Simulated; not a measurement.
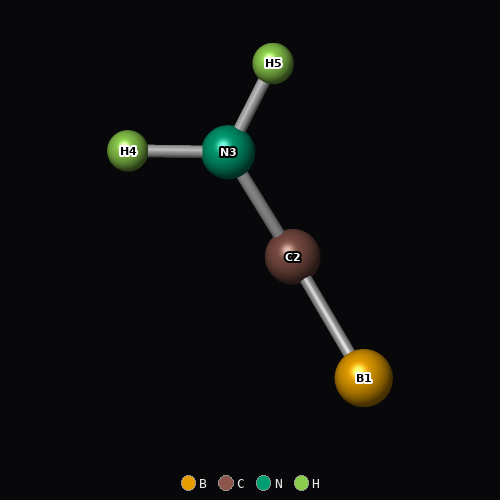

The system is CH₂BN (SMILES B#CN) with the probe H2; the picture shows it without the atoms that are moved over the map. 
- The probe is moved over a plane parallel to the molecule's main plane, 3.36 Å above it.
- The first coordinate is: x of the probe's H atom; the second: y of the probe's H atom.
- Nothing is relaxed (molecule and probe rigid, the probe upright with H nearest the plane).
- Grid: 13 × 13 points.
- Points are written as (first, second).
- All energies are given in kJ/mol relative to the lowest grid point.
- Method: RKS PBE0-D4/def2-TZVPD.

Range: x of the probe's H atom from −3.0 to 3.0 Å; y of the probe's H atom from −3.0 to 3.0 Å.

> What will the energy surface look like?

The lowest grid point is at (1.0 Å, 0.0 Å). It is the only kind of minimum in the scanned range. The highest grid point, (−2.5 Å, −0.5 Å), lies 2.96 kJ/mol above the lowest. Fitted over the points near the minimum, the curvatures are about 0.0054 and 0.013 eV/Å² along the soft and the stiff direction.

| y of the probe's H atom ↓, x of the probe's H atom → | −3.0 | −2.5 | −2.0 | −1.5 | −1.0 | −0.5 | 0.0 | 0.5 | 1.0 | 1.5 | 2.0 | 2.5 | 3.0 |
| --- | --- | --- | --- | --- | --- | --- | --- | --- | --- | --- | --- | --- | --- |
| 3.0 | 2.83 | 2.77 | 2.70 | 2.62 | 2.55 | 2.48 | 2.45 | 2.44 | 2.47 | 2.52 | 2.57 | 2.63 | 2.69 |
| 2.5 | 2.77 | 2.68 | 2.58 | 2.45 | 2.31 | 2.20 | 2.13 | 2.12 | 2.16 | 2.23 | 2.32 | 2.41 | 2.50 |
| 2.0 | 2.71 | 2.60 | 2.45 | 2.25 | 2.03 | 1.84 | 1.71 | 1.68 | 1.74 | 1.85 | 1.98 | 2.11 | 2.25 |
| 1.5 | 2.68 | 2.56 | 2.38 | 2.10 | 1.76 | 1.44 | 1.22 | 1.16 | 1.23 | 1.38 | 1.55 | 1.73 | 1.93 |
| 1.0 | 2.71 | 2.62 | 2.44 | 2.08 | 1.59 | 1.09 | 0.74 | 0.62 | 0.70 | 0.87 | 1.08 | 1.31 | 1.58 |
| 0.5 | 2.80 | 2.78 | 2.62 | 2.21 | 1.56 | 0.89 | 0.40 | 0.20 | 0.25 | 0.41 | 0.64 | 0.92 | 1.26 |
| 0.0 | 2.88 | 2.93 | 2.81 | 2.38 | 1.65 | 0.87 | 0.29 | 0.02 | 0.00 | 0.12 | 0.33 | 0.64 | 1.03 |
| −0.5 | 2.90 | 2.96 | 2.86 | 2.46 | 1.76 | 1.01 | 0.43 | 0.12 | 0.03 | 0.09 | 0.26 | 0.56 | 0.96 |
| −1.0 | 2.86 | 2.88 | 2.76 | 2.42 | 1.86 | 1.25 | 0.77 | 0.46 | 0.32 | 0.31 | 0.44 | 0.70 | 1.07 |
| −1.5 | 2.81 | 2.77 | 2.64 | 2.37 | 1.98 | 1.56 | 1.19 | 0.93 | 0.78 | 0.74 | 0.82 | 1.02 | 1.34 |
| −2.0 | 2.79 | 2.72 | 2.61 | 2.42 | 2.16 | 1.89 | 1.63 | 1.43 | 1.29 | 1.23 | 1.28 | 1.44 | 1.67 |
| −2.5 | 2.81 | 2.75 | 2.65 | 2.53 | 2.37 | 2.20 | 2.02 | 1.87 | 1.77 | 1.72 | 1.74 | 1.85 | 2.02 |
| −3.0 | 2.85 | 2.80 | 2.74 | 2.66 | 2.56 | 2.45 | 2.34 | 2.24 | 2.16 | 2.12 | 2.14 | 2.21 | 2.32 |

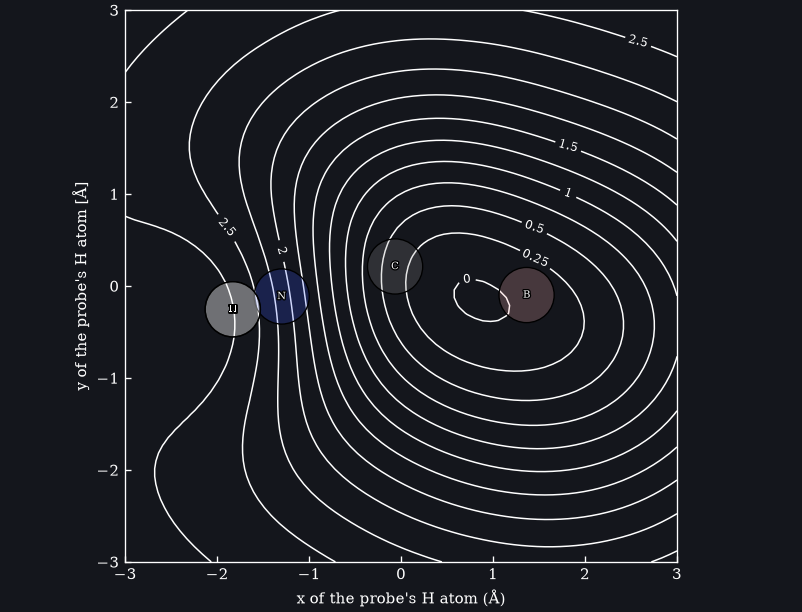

The picture shows contour lines labelled in kJ/mol, labelled circles for the molecule's atoms, projected on the plane. Between grid points the surface is interpolated.

Each point was launched as `dft run input.yaml --threads 1 --pin off --max-ram 2560MiB --backend cpu --events-out ev --progress --plain --runs-dir out`. Time for the 169 points that were run: 10 min on 1 thread of Arm Neoverse V1, on a shared host.
